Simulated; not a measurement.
```xyz
8
charge 0, multiplicity 1
O    -0.3009    0.7565    2.1228
C    -0.2208    0.3546    1.0052
C     0.5960    0.6502   -0.2192
Si   -0.4947   -0.8919   -0.3790
H     1.6798    0.6572   -0.1119
H     0.2293    1.5110   -0.7823
H    -1.6238   -0.8078   -1.3336
H     0.1351   -2.2299   -0.3021
```

Work out the structure from the coordinates.

The molecule is C₂H₄OSi.

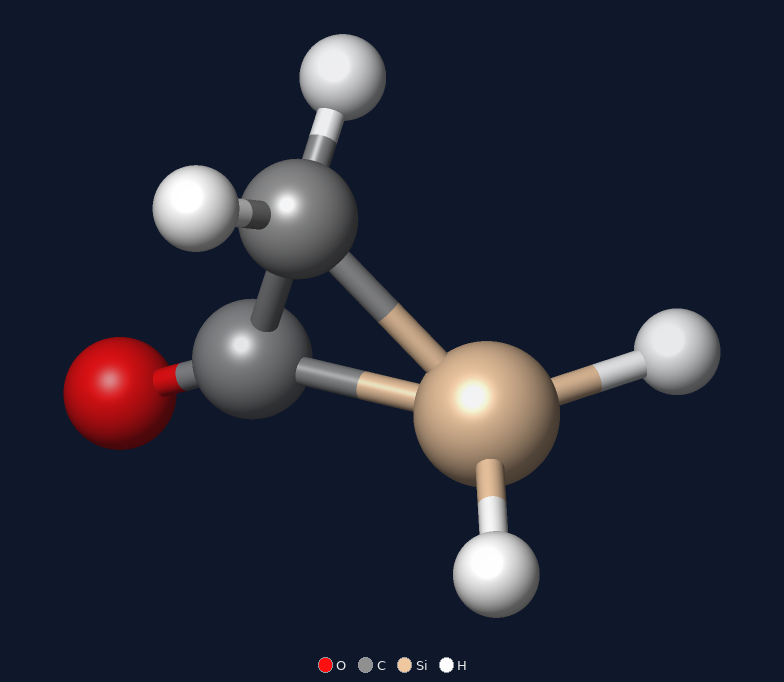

The picture comes from a calculation with the program.

The wB97M-V/def2-TZVPP run behind this (8 atoms in its input) took 8.5 s of wall time on 2 threads of Arm Neoverse V2. The host was shared, and the program was a development build.
